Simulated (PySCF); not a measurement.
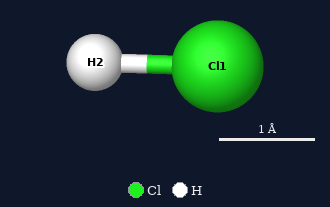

Fig. 1: The input geometry (ball-and-stick view, seen at a tilt; atoms are numbered from 1 in the order of the input).

Geometry relaxation of HCl

The run: geometry relaxation of HCl. Method and program: RKS PBE0-D4/def2-TZVP, density fitting (PySCF 2.14.0).

Input
```python
import json, numpy as np
from pyscf import gto, scf, dft, mp, cc
EV, BOHR = 27.211386245988, 0.529177210903
mol = gto.M(atom="""
Cl 1.452756 0.873754 -0.816511
H 1.644746 0.801198 0.462830
""", basis="def2-tzvp", charge=0, spin=0, max_memory=7225, verbose=0)
def mean_field(mol, dm=None):
    mf = dft.RKS(mol, xc="pbe0").density_fit()
    mf.conv_tol = 1e-9; mf.grids.level = 4
    mf.kernel(dm0=dm)
    if not mf.converged: mf = mf.newton().run(mf.mo_coeff, mf.mo_occ)
    assert mf.converged
    return mf
def d4(mol):
    from pyscf.dispersion.dftd4 import DFTD4Dispersion
    real = gto.M(atom=[(mol.atom_pure_symbol(i), mol.atom_coord(i)) for i in range(2)], unit='B', charge=mol.charge, spin=None, basis='def2-svp', verbose=0)
    r = DFTD4Dispersion(real, xc="pbe0", atm=True).get_dispersion(grad=True); return r["energy"], r["gradient"]
def energy_and_gradient(mol, dm=None):
    mf = mean_field(mol, dm); e, g = d4(mol)
    return mf, (mf.e_tot + e) * EV, (mf.nuc_grad_method().kernel()[:2] + g) * EV / BOHR
out = {}
# rational-function steps on a BFGS-updated Hessian; the first Hessian (eV/A^2) comes from GFN2-xTB
H = np.load("h0.npy"); x = mol.atom_coords(unit="A").ravel(); dm = old = None; trust = 0.2; steps = []
for it in range(90):
    mol.set_geom_(x.reshape(-1, 3), unit="A"); mf, e, g = energy_and_gradient(mol, dm); g = g.ravel(); dm = mf.make_rdm1()
    print(f"relax step {it + 1}: E = {e:.6f} eV, largest force component {abs(g).max():.4f} eV/A", flush=True); steps.append([e, x.reshape(-1, 3).tolist(), (-g).reshape(-1, 3).tolist()])
    if abs(g).max() < 0.008: out['converged'] = True; break
    if old is not None:
        s, z = x - old[0], g - old[1]
        if s @ z > 1e-8: H = H + np.outer(z, z) / (s @ z) - np.outer(H @ s, H @ s) / (s @ H @ s)
        trust = max(0.03, trust / 2) if e > old[2] + 1e-4 else min(0.35, trust * 1.3)
    w, V = np.linalg.eigh(H); w = np.maximum(abs(w), 0.08); f = V.T @ g; M = np.diag(np.append(w, 0.0)); M[-1, :-1] = M[:-1, -1] = f
    dx = V @ (-f / (w - np.linalg.eigvalsh(M)[0])); big = np.linalg.norm(dx.reshape(-1, 3), axis=1).max(); dx *= min(1, trust / big)
    old = (x, g, e); x = x + dx
out.update(energy=e, forces=steps[-1][2], positions=steps[-1][1], steps=steps)
out['s2'] = mf.spin_square()[0]; out['nelec'] = mol.nelec
print(f"Total energy {out['energy']:.6f} eV, <S^2> {out['s2']:.4f}")
json.dump(out, open("out.json", "w"), default=float)
```

Hardware: 4 threads of INTEL XEON PLATINUM @ 2.10GHz, 23 GiB of memory available, shared host.

Run as:
```bash
OMP_NUM_THREADS=4 python run.py
```

Log
```
relax step 1: E = -12535.317117 eV, largest force component 0.5138 eV/A
relax step 2: E = -12535.320306 eV, largest force component 0.2862 eV/A
relax step 3: E = -12535.321561 eV, largest force component 0.0129 eV/A
relax step 4: E = -12535.321563 eV, largest force component 0.0003 eV/A
```

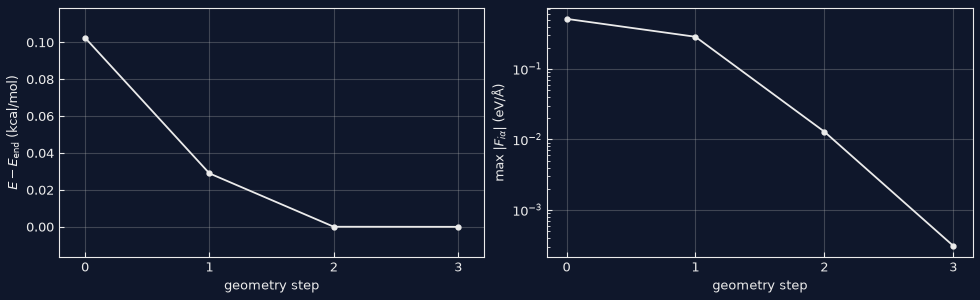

Fig. 2: Progress of the relaxation, step by step (the first geometry is step 0 here and step 1 in the log). The largest moves after the best rigid fit, 0.008 Å, are those of Cl1 and H2. By element the largest moves are Cl 0.008 Å, H 0.008 Å. Among the contacts that change: Cl1–H2 1.296 → 1.279 Å. After 3 geometry steps the energy has fallen by 0.10 kcal/mol. The largest force component goes from 0.51 to 0.00031 eV/Å. (Atoms are counted from 1 in the order of the input.)

```
Total energy -12535.321563 eV, <S^2> 0.0000
```

Trajectory as extended XYZ (Å, eV, eV/Å), 4 frames, from step=1 to step=4
```
2
Properties=species:S:1:pos:R:3:forces:R:3 step=1 energy=-12535.31712
Cl    1.4528    0.8738   -0.8165    0.0771  -0.0291   0.5138
H     1.6447    0.8012    0.4628   -0.0771   0.0291  -0.5138
2
Properties=species:S:1:pos:R:3:forces:R:3 step=2 energy=-12535.32031
Cl    1.4545    0.8731   -0.8038   -0.0430   0.0163  -0.2862
H     1.6430    0.8019    0.4502    0.0430  -0.0163   0.2862
2
Properties=species:S:1:pos:R:3:forces:R:3 step=3 energy=-12535.32156
Cl    1.4538    0.8734   -0.8084    0.0019  -0.0007   0.0129
H     1.6436    0.8017    0.4547   -0.0019   0.0007  -0.0129
2
Properties=species:S:1:pos:R:3:forces:R:3 step=4 energy=-12535.32156
Cl    1.4538    0.8735   -0.8081    0.0000   0.0000   0.0003
H     1.6436    0.8017    0.4546    0.0000   0.0000  -0.0003
```

Summary

```tsv
quantity	value
outcome	converged
total energy	−12535.3216 eV
largest force (length of the vector) at the end	under 0.001 eV/Å
wall time	2.4 s (CPU time 6.7 s)
peak memory	0.35 GiB
```

Hardware: 4 threads of Intel Xeon Platinum 8581C. The machine was shared with other jobs.
